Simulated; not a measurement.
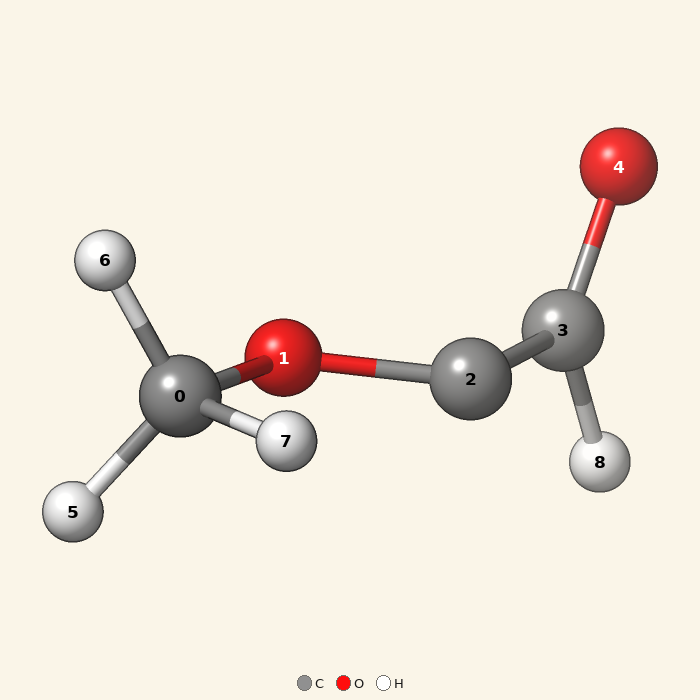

The structure as it stands in the input. Atoms are numbered from 0, in the order of the input.

Input file:

```yaml
crystal:
  periodic: [false, false, false]
  atoms:
    - {symbol: C, position_ang: [-1.615358, 0.137193, -0.011597]}
    - {symbol: O, position_ang: [-0.215013, 0.327061, -0.286632]}
    - {symbol: C, position_ang: [0.605775, -0.455730, 0.301135]}
    - {symbol: C, position_ang: [2.008868, -0.157133, -0.008444]}
    - {symbol: O, position_ang: [2.674723, 0.619376, 0.634093]}
    - {symbol: H, position_ang: [-2.109445, -0.055592, -0.963053]}
    - {symbol: H, position_ang: [-1.986660, 1.065863, 0.419839]}
    - {symbol: H, position_ang: [-1.728729, -0.698630, 0.677354]}
    - {symbol: H, position_ang: [2.454239, -0.828907, -0.779793]}
basis:
  gaussian: {orbitals: "6-31G*"}
hamiltonian: {xc: {name: revPBE}, dispersion: d3bjatm}
md: {timestep: 1 fs, n_steps: 30, ensemble: nvt_nose_hoover, temperature: 700, initial_velocities: maxwell_boltzmann, seed: 684}
```

Command:

```sh
dft run in.yaml --threads 2 --pin off --events-out ev --progress --plain --max-ram 4352MiB
```

Result (its end):

```
mean field -7264.08687795 eV, -266.9502689896 hartree, gradient 2.3e-5 eV, S^2 0.000000; 1 other end points of the search recorded, 0 dependent functions left out
the calculation of the forces begins
reference -7264.08690277 eV, -266.9502699017 hartree; 19, 19 occupied and 64, 64 virtual orbitals, 939 factors
md step    30: t =    30.00 fs  T =   269.4 K  F+E_penalty+E_count = -7264.44765281 eV  E_kin = 0.243753 eV  conserved = -7264.21610698 eV  (52 SCF iters, 3 dispersion substeps)
Total energy: -7264.44767763 eV, -266.9635281335 hartree
Atom 0 at    -1.631812     0.060042    -0.028115 Å, force    -0.868380     0.761623     1.396026 eV/Å
Atom 1 at    -0.235269     0.384526    -0.285178 Å, force    -1.749533     2.093427    -2.459628 eV/Å
Atom 2 at     0.606448    -0.308331     0.290475 Å, force     2.422470    -3.281105     1.860582 eV/Å
Atom 3 at     2.007521    -0.259713     0.017600 Å, force     1.660756     1.467742     0.077056 eV/Å
Atom 4 at     2.696131     0.620116     0.617636 Å, force    -0.521273    -0.783973    -0.268430 eV/Å
Atom 5 at    -2.101087     0.192957    -1.053925 Å, force    -0.028974    -0.217812     1.318502 eV/Å
Atom 6 at    -1.969701     0.807660     0.803461 Å, force     0.054491    -0.947434    -1.599814 eV/Å
Atom 7 at    -1.653067    -0.971332     0.432611 Å, force    -0.215614     0.690854    -0.699480 eV/Å
Atom 8 at     2.539074    -1.085137    -0.576164 Å, force    -0.753942     0.216679     0.375186 eV/Å
Dipole moment:    -0.909148    -0.213955    -0.332385 e Å
```

The calculation finished and met its thresholds.

Cost: the run behind this (9 atoms in its input) took 37 s of wall time on 2 threads of Arm Neoverse V1. The host was shared, so the time is rough. The program was a development build.
